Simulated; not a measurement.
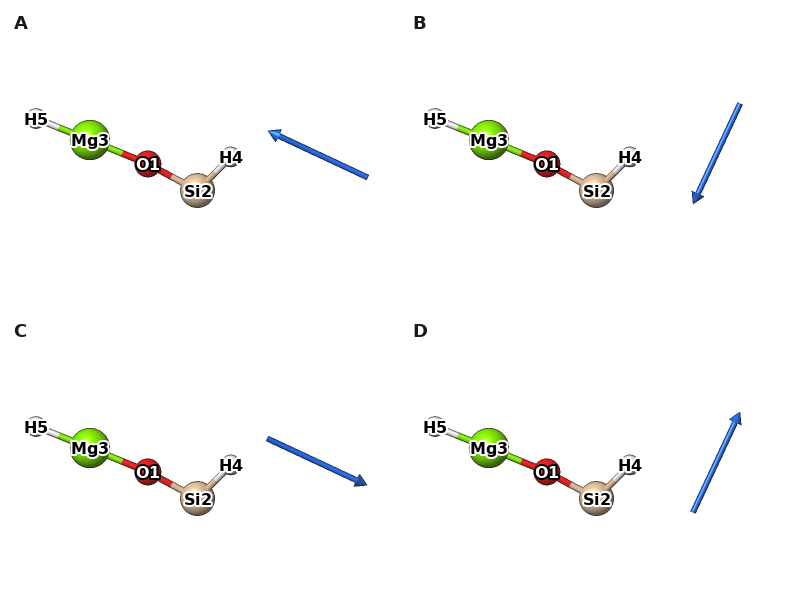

The same molecule four times, each with an arrow. Computed geometry: PBE-D4/def2-SVP optimisation. No frequency run is at hand to confirm it as a minimum. Properties computed with RKS PBE-D4/def2-SVP.

Question: Which arrow points along the dipole moment, from the negative to the positive end?

Answer: A. The dipole moment is 1.98 D; it points from the side of H4 to the side of H5 (the outermost atoms at the two ends).

Timing: the run behind this (5 atoms in its input) took 8.5 s on 2 threads of Arm Neoverse V2. The host was shared, and the program was a development build.
